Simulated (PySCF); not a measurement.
# C₂H₈B₂O₂: core binding energies at several levels of theory, part 2 of 4

PySCF 2.14.0. Atoms count from 0. The steps go on from the part before.

### 4 Core-electron binding energies: PBE0, X2C

Job settings and geometry (Å):

```
{"job": {"kind": "xps", "xc": "PBE0"}, "charge": 0, "multiplicity": 1}
C     -2.284210    -0.277580     0.662967
B     -1.194777     0.842475     0.790345
O      0.019969     0.718827     0.236795
B      1.211485     0.402570    -0.295526
O      2.099910    -0.276907     0.460424
C      3.377026    -0.618382    -0.004782
H     -1.985091    -1.123950     0.027824
H     -2.519507    -0.660483     1.671905
H     -3.228893     0.146618     0.283430
H     -1.417830     1.869426     1.402908
H      1.470474     0.738585    -1.431136
H      3.544674    -0.279342    -1.040824
H      3.504330    -1.711615     0.033635
H      4.141651    -0.161732     0.643220
```

With the program's defaults for keys left out, this is: delta-SCF UKS PBE0, pcX-2 on the ionised atom, pcseg-1 elsewhere, spin-free X2C.

What it wrote:

```text
ground state, core basis on atom 0 (C), 155 functions
  cycle   1  E = -280.96364671  |g| = 7.36e-01
  cycle   2  E = -280.83558305  |g| = 1.11e+00
  cycle   3  E = -281.06980336  |g| = 8.99e-02
  cycle   4  E = -281.07122510  |g| = 4.03e-02
  cycle   5  E = -281.07156578  |g| = 1.10e-02
  cycle   6  E = -281.07158580  |g| = 3.46e-03
  cycle   7  E = -281.07158803  |g| = 2.92e-04
  E(ground) = -281.07180250 Eh
hole in C 1s of atom 0
  cycle   1  E = -269.88057967  |g| = 1.51e+00
  cycle   2  E = -269.64822950  |g| = 1.49e+00
  cycle   3  E = -270.40313178  |g| = 2.51e-01
  cycle   4  E = -270.41911552  |g| = 1.53e-01
  cycle   5  E = -270.42785967  |g| = 1.91e-02
  cycle   6  E = -270.42799392  |g| = 7.64e-03
  cycle   7  E = -270.42801730  |g| = 2.65e-03
  cycle   8  E = -270.42802257  |g| = 7.74e-04
  cycle   9  E = -270.42802322  |g| = 3.52e-04
  E(ion) = -270.42812965 Eh   <S^2> = 0.7619   hole on atom = 1.000   binding energy = 289.629 eV
ground state, core basis on atom 1 (B), 155 functions
  cycle   1  E = -281.06927646  |g| = 4.60e-02
  cycle   2  E = -281.06928816  |g| = 1.22e-02
  cycle   3  E = -281.06929497  |g| = 1.12e-02
  cycle   4  E = -281.06931893  |g| = 2.38e-03
  cycle   5  E = -281.06932175  |g| = 2.48e-04
  E(ground) = -281.06945888 Eh
hole in B 1s of atom 1
  cycle   1  E = -273.44946383  |g| = 1.17e+00
  cycle   2  E = -271.60088457  |g| = 1.79e+00
  cycle   3  E = -273.61643171  |g| = 6.73e-01
  cycle   4  E = -273.81354936  |g| = 2.62e-01
  cycle   5  E = -273.84175430  |g| = 1.55e-01
  cycle   6  E = -273.85021275  |g| = 4.95e-02
  cycle   7  E = -273.85119798  |g| = 2.21e-02
  cycle   8  E = -273.85139107  |g| = 5.58e-03
  cycle   9  E = -273.85142444  |g| = 2.64e-03
  cycle  10  E = -273.85144062  |g| = 1.42e-03
  cycle  11  E = -273.85144694  |g| = 5.24e-04
  cycle  12  E = -273.85144734  |g| = 1.32e-04
  E(ion) = -273.85151847 Eh   <S^2> = 0.7779   hole on atom = 1.000   binding energy = 196.410 eV
ground state, core basis on atom 2 (O), 155 functions
  cycle   1  E = -281.10248630  |g| = 9.17e-02
  cycle   2  E = -281.10225466  |g| = 4.74e-02
  cycle   3  E = -281.10226350  |g| = 4.78e-02
  cycle   4  E = -281.10264452  |g| = 2.38e-03
  cycle   5  E = -281.10264498  |g| = 6.06e-04
  cycle   6  E = -281.10264584  |g| = 8.80e-05
  E(ground) = -281.10257577 Eh
hole in O 1s of atom 2
  cycle   1  E = -260.51207746  |g| = 2.24e+00
  cycle   2  E = -260.34140070  |g| = 2.01e+00
  cycle   3  E = -261.29854556  |g| = 3.34e-01
  cycle   4  E = -261.30772642  |g| = 2.69e-01
  cycle   5  E = -261.33539051  |g| = 3.10e-02
  cycle   6  E = -261.33569262  |g| = 1.06e-02
  cycle   7  E = -261.33574800  |g| = 1.31e-03
  cycle   8  E = -261.33574927  |g| = 4.19e-04
  E(ion) = -261.33575330 Eh   <S^2> = 0.7573   hole on atom = 1.000   binding energy = 537.883 eV
ground state, core basis on atom 3 (B), 155 functions
  cycle   1  E = -281.07158039  |g| = 8.37e-02
  cycle   2  E = -281.07018536  |g| = 1.13e-01
  cycle   3  E = -281.07244693  |g| = 1.34e-02
  cycle   4  E = -281.07247291  |g| = 6.48e-03
  cycle   5  E = -281.07248166  |g| = 1.04e-03
  cycle   6  E = -281.07248128  |g| = 1.29e-04
  E(ground) = -281.07257539 Eh
hole in B 1s of atom 3
  cycle   1  E = -273.43113231  |g| = 1.17e+00
  cycle   2  E = -272.27090456  |g| = 1.68e+00
  cycle   3  E = -273.70759275  |g| = 4.53e-01
  cycle   4  E = -273.81319001  |g| = 2.02e-01
  cycle   5  E = -273.82442246  |g| = 1.31e-01
  cycle   6  E = -273.83066441  |g| = 3.61e-02
  cycle   7  E = -273.83118163  |g| = 1.08e-02
  cycle   8  E = -273.83123785  |g| = 3.94e-03
  cycle   9  E = -273.83125138  |g| = 1.69e-03
  cycle  10  E = -273.83125668  |g| = 8.32e-04
  cycle  11  E = -273.83125848  |g| = 2.16e-04
  E(ion) = -273.83137634 Eh   <S^2> = 0.7730   hole on atom = 1.000   binding energy = 197.043 eV
ground state, core basis on atom 4 (O), 155 functions
  cycle   1  E = -281.10226855  |g| = 9.18e-02
  cycle   2  E = -281.10208367  |g| = 4.35e-02
  cycle   3  E = -281.10204370  |g| = 4.65e-02
  cycle   4  E = -281.10241326  |g| = 2.57e-03
  cycle   5  E = -281.10241492  |g| = 7.10e-04
  cycle   6  E = -281.10241457  |g| = 1.27e-04
  E(ground) = -281.10259180 Eh
hole in O 1s of atom 4
  cycle   1  E = -260.51208456  |g| = 2.24e+00
  cycle   2  E = -260.26384971  |g| = 2.07e+00
  cycle   3  E = -261.29243457  |g| = 3.47e-01
  cycle   4  E = -261.30694462  |g| = 2.53e-01
  cycle   5  E = -261.33117753  |g| = 3.37e-02
  cycle   6  E = -261.33154246  |g| = 7.66e-03
  cycle   7  E = -261.33157271  |g| = 1.89e-03
  cycle   8  E = -261.33157366  |g| = 5.98e-04
  cycle   9  E = -261.33157449  |g| = 2.74e-04
  E(ion) = -261.33178779 Eh   <S^2> = 0.7579   hole on atom = 1.000   binding energy = 537.991 eV
ground state, core basis on atom 5 (C), 155 functions
  cycle   1  E = -281.07341518  |g| = 8.00e-02
  cycle   2  E = -281.07255107  |g| = 8.94e-02
  cycle   3  E = -281.07389849  |g| = 2.09e-02
  cycle   4  E = -281.07397274  |g| = 5.76e-03
  cycle   5  E = -281.07397917  |g| = 6.95e-04
  cycle   6  E = -281.07397818  |g| = 1.32e-04
  E(ground) = -281.07432365 Eh
hole in C 1s of atom 5
  cycle   1  E = -269.80025132  |g| = 1.50e+00
  cycle   2  E = -267.36643293  |g| = 2.28e+00
  cycle   3  E = -269.99542452  |g| = 8.57e-01
  cycle   4  E = -270.28535716  |g| = 3.62e-01
  cycle   5  E = -270.33515247  |g| = 1.03e-01
  cycle   6  E = -270.33914932  |g| = 3.25e-02
  cycle   7  E = -270.33966969  |g| = 8.15e-03
  cycle   8  E = -270.33970318  |g| = 3.59e-03
  cycle   9  E = -270.33970866  |g| = 1.61e-03
  cycle  10  E = -270.33971073  |g| = 5.98e-04
  cycle  11  E = -270.33971148  |g| = 1.69e-04
  E(ion) = -270.34008708 Eh   <S^2> = 0.7643   hole on atom = 1.000   binding energy = 292.093 eV
```

It took 50 s on 1 thread of Arm Neoverse V1, shared host; peak memory 0.61 GiB.

Binding energies by hole, beside the orbital energy of the ground state; the difference holds orbital relaxation and, for a density functional, its self-interaction error:

| hole | stands for | environment | ΔSCF (eV) | −ε (eV) | ⟨S²⟩ |
| --- | --- | --- | --- | --- | --- |
| C1s on C0 | C0 | methyl carbon bonded to B | 289.63 | 277.5 | 0.762 |
| B1s on B1 | B1 | boron bonded to C, O, H | 196.41 | 185.3 | 0.778 |
| O1s on O2 | O2 | oxygen bonded to 2 B | 537.88 | 523.5 | 0.757 |
| B1s on B3 | B3 | boron bonded to 2 O, H | 197.04 | 185.8 | 0.773 |
| O1s on O4 | O4 | oxygen bonded to C, B | 537.99 | 523.5 | 0.758 |
| C1s on C5 | C5 | methyl carbon bonded to O | 292.09 | 279.8 | 0.764 |

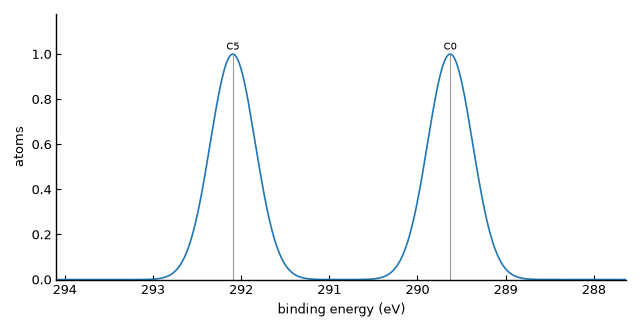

The C1s photoelectron lines, weighted by the number of atoms. Lines are broadened to a width of 0.60 eV (Gaussian).

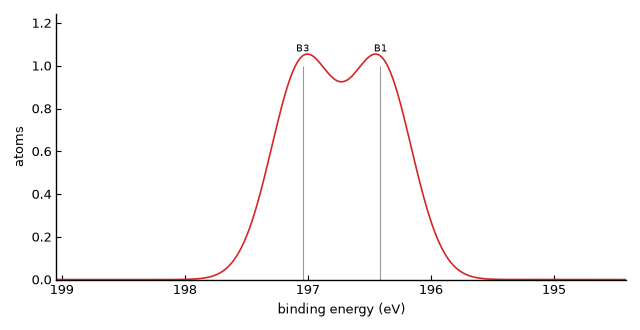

The B1s photoelectron lines, weighted by the number of atoms. Lines are broadened to a width of 0.60 eV (Gaussian).

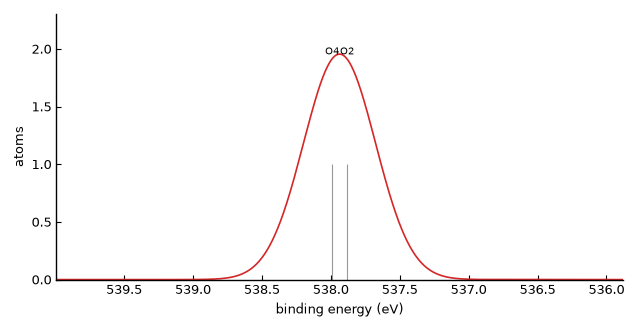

The O1s photoelectron lines, weighted by the number of atoms. Lines are broadened to a width of 0.60 eV (Gaussian).

### 5 Core holes by ΔSCF: PBE, X2C

Same as in step 4 but for these lines:

```diff
@@ -1,2 +1,2 @@
-{"job": {"kind": "xps", "xc": "PBE0"}, "charge": 0, "multiplicity": 1}
+{"job": {"kind": "xps", "xc": "PBE"}, "charge": 0, "multiplicity": 1}
 C     -2.284210    -0.277580     0.662967
```

With the program's defaults for keys left out, this is: delta-SCF UKS PBE, pcX-2 on the ionised atom, pcseg-1 elsewhere, spin-free X2C.

What it wrote:

```text
ground state, core basis on atom 0 (C), 155 functions
  cycle   1  E = -280.88213316  |g| = 8.85e-01
  cycle   2  E = -280.35968080  |g| = 1.82e+00
  cycle   3  E = -281.03425258  |g| = 2.28e-01
  cycle   4  E = -281.04452943  |g| = 8.70e-02
  cycle   5  E = -281.04586372  |g| = 4.05e-02
  cycle   6  E = -281.04617238  |g| = 1.06e-02
  cycle   7  E = -281.04619604  |g| = 1.57e-03
  cycle   8  E = -281.04619683  |g| = 3.55e-04
  E(ground) = -281.04646000 Eh
hole in C 1s of atom 0
  cycle   1  E = -269.86530865  |g| = 1.52e+00
  cycle   2  E = -269.10468111  |g| = 1.90e+00
  cycle   3  E = -270.35103138  |g| = 3.95e-01
  cycle   4  E = -270.34699322  |g| = 4.16e-01
  cycle   5  E = -270.41446970  |g| = 5.20e-02
  cycle   6  E = -270.41505489  |g| = 3.72e-02
  cycle   7  E = -270.41558318  |g| = 5.42e-03
  cycle   8  E = -270.41559386  |g| = 1.87e-03
  cycle   9  E = -270.41559585  |g| = 3.46e-04
  E(ion) = -270.41570467 Eh   <S^2> = 0.7598   hole on atom = 1.000   binding energy = 289.278 eV
ground state, core basis on atom 1 (B), 155 functions
  cycle   1  E = -281.04362712  |g| = 5.66e-02
  cycle   2  E = -281.04360385  |g| = 1.74e-02
  cycle   3  E = -281.04355975  |g| = 2.32e-02
  cycle   4  E = -281.04366749  |g| = 6.17e-03
  cycle   5  E = -281.04367581  |g| = 7.35e-04
  cycle   6  E = -281.04367444  |g| = 3.32e-04
  E(ground) = -281.04383552 Eh
hole in B 1s of atom 1
  cycle   1  E = -273.43595167  |g| = 1.18e+00
  cycle   2  E = -271.00275434  |g| = 2.14e+00
  cycle   3  E = -273.56229718  |g| = 7.55e-01
  cycle   4  E = -273.77100385  |g| = 4.24e-01
  cycle   5  E = -273.81265081  |g| = 2.76e-01
  cycle   6  E = -273.84138610  |g| = 9.96e-02
  cycle   7  E = -273.84544729  |g| = 3.17e-02
  cycle   8  E = -273.84586497  |g| = 5.68e-03
  cycle   9  E = -273.84588581  |g| = 2.34e-03
  cycle  10  E = -273.84588989  |g| = 1.06e-03
  cycle  11  E = -273.84589016  |g| = 3.66e-04
  E(ion) = -273.84595795 Eh   <S^2> = 0.7793   hole on atom = 1.000   binding energy = 195.864 eV
ground state, core basis on atom 2 (O), 155 functions
  cycle   1  E = -281.07564957  |g| = 1.16e-01
  cycle   2  E = -281.07440621  |g| = 9.21e-02
  cycle   3  E = -281.07437248  |g| = 9.46e-02
  cycle   4  E = -281.07592234  |g| = 9.32e-03
  cycle   5  E = -281.07593963  |g| = 2.05e-03
  cycle   6  E = -281.07594204  |g| = 4.26e-04
  E(ground) = -281.07581828 Eh
hole in O 1s of atom 2
  cycle   1  E = -260.49066768  |g| = 2.26e+00
  cycle   2  E = -259.66030898  |g| = 2.47e+00
  cycle   3  E = -261.17156954  |g| = 6.02e-01
  cycle   4  E = -261.12912152  |g| = 6.80e-01
  cycle   5  E = -261.31309650  |g| = 1.01e-01
  cycle   6  E = -261.31667358  |g| = 4.50e-02
  cycle   7  E = -261.31768224  |g| = 6.32e-03
  cycle   8  E = -261.31769897  |g| = 1.78e-03
  cycle   9  E = -261.31770052  |g| = 3.35e-04
  E(ion) = -261.31768248 Eh   <S^2> = 0.7560   hole on atom = 1.000   binding energy = 537.646 eV
ground state, core basis on atom 3 (B), 155 functions
  cycle   1  E = -281.04534452  |g| = 9.85e-02
  cycle   2  E = -281.04060771  |g| = 1.79e-01
  cycle   3  E = -281.04639673  |g| = 2.61e-02
  cycle   4  E = -281.04646966  |g| = 1.79e-02
  cycle   5  E = -281.04653262  |g| = 3.16e-03
  cycle   6  E = -281.04653510  |g| = 4.21e-04
  E(ground) = -281.04663461 Eh
hole in B 1s of atom 3
  cycle   1  E = -273.41936041  |g| = 1.18e+00
  cycle   2  E = -271.39790869  |g| = 2.05e+00
  cycle   3  E = -273.61355873  |g| = 5.99e-01
  cycle   4  E = -273.76731863  |g| = 3.80e-01
  cycle   5  E = -273.80134385  |g| = 2.64e-01
  cycle   6  E = -273.82384215  |g| = 1.12e-01
  cycle   7  E = -273.82875208  |g| = 3.21e-02
  cycle   8  E = -273.82919253  |g| = 6.03e-03
  cycle   9  E = -273.82920737  |g| = 2.66e-03
  cycle  10  E = -273.82921110  |g| = 5.96e-04
  cycle  11  E = -273.82921159  |g| = 2.60e-04
  E(ion) = -273.82934075 Eh   <S^2> = 0.7728   hole on atom = 1.000   binding energy = 196.393 eV
ground state, core basis on atom 4 (O), 155 functions
  cycle   1  E = -281.07548934  |g| = 1.16e-01
  cycle   2  E = -281.07455662  |g| = 8.07e-02
  cycle   3  E = -281.07413090  |g| = 9.48e-02
  cycle   4  E = -281.07571564  |g| = 8.80e-03
  cycle   5  E = -281.07573439  |g| = 2.41e-03
  cycle   6  E = -281.07573573  |g| = 4.65e-04
  E(ground) = -281.07594607 Eh
hole in O 1s of atom 4
  cycle   1  E = -260.49212883  |g| = 2.25e+00
  cycle   2  E = -257.29754928  |g| = 3.00e+00
  cycle   3  E = -257.94783075  |g| = 1.66e+00
  cycle   4  E = -261.03687811  |g| = 7.43e-01
  cycle   5  E = -261.23921403  |g| = 4.21e-01
  cycle   6  E = -261.29977959  |g| = 1.89e-01
  cycle   7  E = -261.31312369  |g| = 4.74e-02
  cycle   8  E = -261.31428636  |g| = 1.85e-02
  cycle   9  E = -261.31446158  |g| = 5.11e-03
  cycle  10  E = -261.31447742  |g| = 1.82e-03
  cycle  11  E = -261.31447882  |g| = 4.14e-04
  E(ion) = -261.31474342 Eh   <S^2> = 0.7564   hole on atom = 1.000   binding energy = 537.730 eV
ground state, core basis on atom 5 (C), 155 functions
  cycle   1  E = -281.04759968  |g| = 9.30e-02
  cycle   2  E = -281.04513400  |g| = 1.31e-01
  cycle   3  E = -281.04793882  |g| = 4.04e-02
  cycle   4  E = -281.04818917  |g| = 1.68e-02
  cycle   5  E = -281.04824791  |g| = 2.36e-03
  cycle   6  E = -281.04824872  |g| = 4.15e-04
  E(ground) = -281.04867917 Eh
hole in C 1s of atom 5
  cycle   1  E = -269.78755493  |g| = 1.51e+00
  cycle   2  E = -266.70839986  |g| = 2.61e+00
  cycle   3  E = -269.78566997  |g| = 1.08e+00
  cycle   4  E = -270.22413777  |g| = 5.25e-01
  cycle   5  E = -270.32091054  |g| = 1.46e-01
  cycle   6  E = -270.32748631  |g| = 6.60e-02
  cycle   7  E = -270.32960780  |g| = 1.58e-02
  cycle   8  E = -270.32970468  |g| = 6.88e-03
  cycle   9  E = -270.32972158  |g| = 2.07e-03
  cycle  10  E = -270.32972387  |g| = 3.71e-04
  E(ion) = -270.33020146 Eh   <S^2> = 0.7615   hole on atom = 1.000   binding energy = 291.665 eV
```

Wall time 26 s (1 thread of Arm Neoverse V1, shared host); peak memory 0.61 GiB.

Binding energies by hole, beside the orbital energy of the ground state; the difference holds orbital relaxation and, for a density functional, its self-interaction error:

| hole | stands for | environment | ΔSCF (eV) | −ε (eV) | ⟨S²⟩ |
| --- | --- | --- | --- | --- | --- |
| C1s on C0 | C0 | methyl carbon bonded to B | 289.28 | 268.4 | 0.760 |
| B1s on B1 | B1 | boron bonded to C, O, H | 195.86 | 177.7 | 0.779 |
| O1s on O2 | O2 | oxygen bonded to 2 B | 537.65 | 511.1 | 0.756 |
| B1s on B3 | B3 | boron bonded to 2 O, H | 196.39 | 178.2 | 0.773 |
| O1s on O4 | O4 | oxygen bonded to C, B | 537.73 | 511.1 | 0.756 |
| C1s on C5 | C5 | methyl carbon bonded to O | 291.66 | 270.5 | 0.762 |

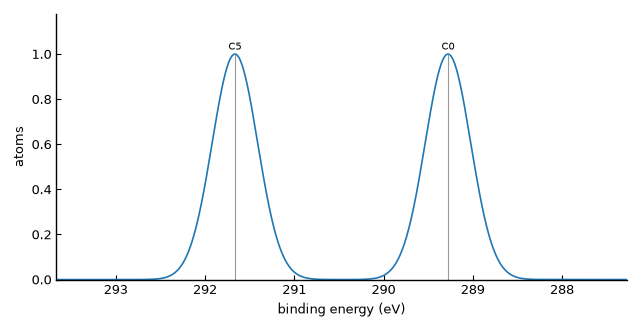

The C1s photoelectron lines, weighted by the number of atoms. Lines are broadened to a width of 0.60 eV (Gaussian).

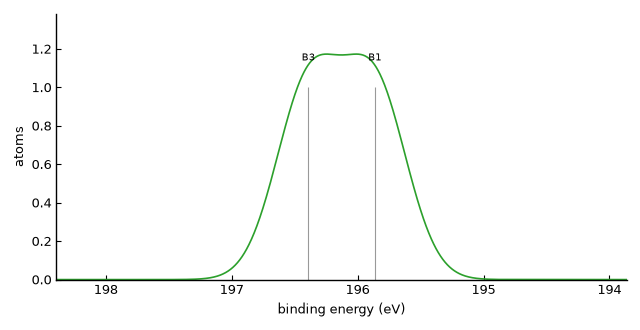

The B1s photoelectron lines, weighted by the number of atoms. Lines are broadened to a width of 0.60 eV (Gaussian).

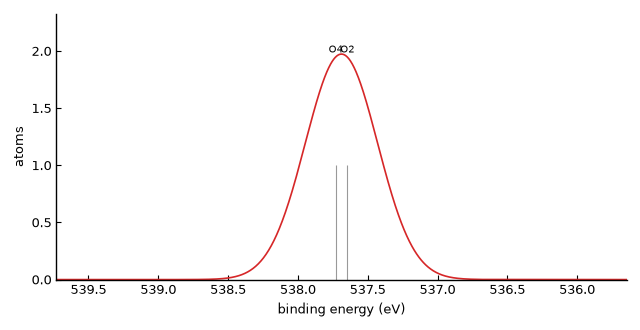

The O1s photoelectron lines, weighted by the number of atoms. Lines are broadened to a width of 0.60 eV (Gaussian).

(Part 2 of 4 ends here.)
